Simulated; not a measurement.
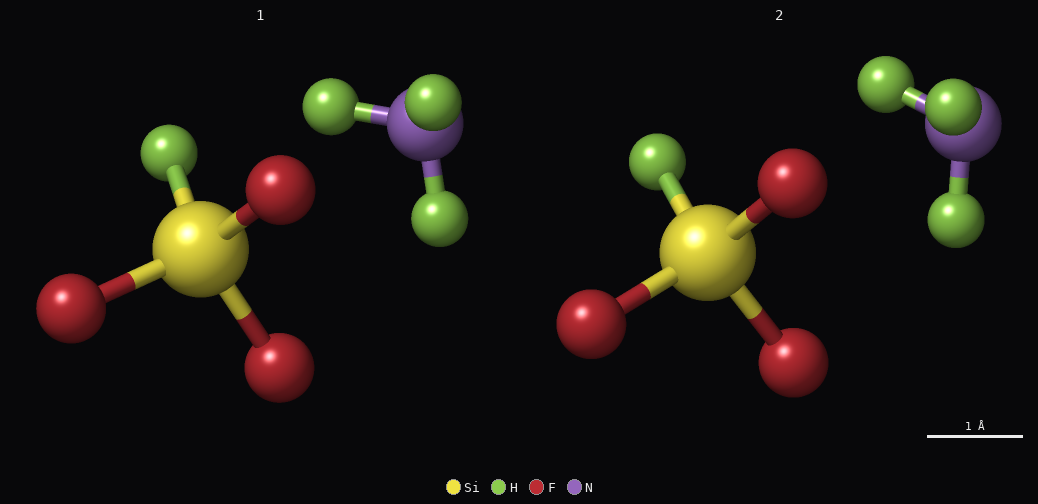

Two geometries of SiNH₄F₃, drawn at one scale. One is the start of a relaxation, the other its converged end. Style: ball-and-stick. Shown from a free direction.

All numbers below come from an electronic-structure code, RKS B3LYP-D4/cc-pVDZ. Set-up: no spin polarisation; force threshold 0.03 eV/Å; at most 50 steps.

Which geometry has the lower energy?

Answer. Structure 2 is the relaxed one. The run was meant to prepare an end point of a later path (reaction) calculation, from a guessed geometry; whether the relaxed structure still is that end point isn't judged here. The atom that moves furthest after the best rigid fit is an H atom (0.48 Å). Largest moves by element: H 0.48 Å, F 0.24 Å, N 0.20 Å, Si 0.14 Å. Among the contacts that change: H–N 1.037 → 1.022 Å, H–Si 1.462 → 1.467 Å. After 5 geometry steps the energy has fallen by 0.100 eV. The largest force component goes from 0.89 to 0.015 eV/Å. The run took 16 s on 2 threads of Arm Neoverse V1 (shared host), peak memory 0.19 GiB.
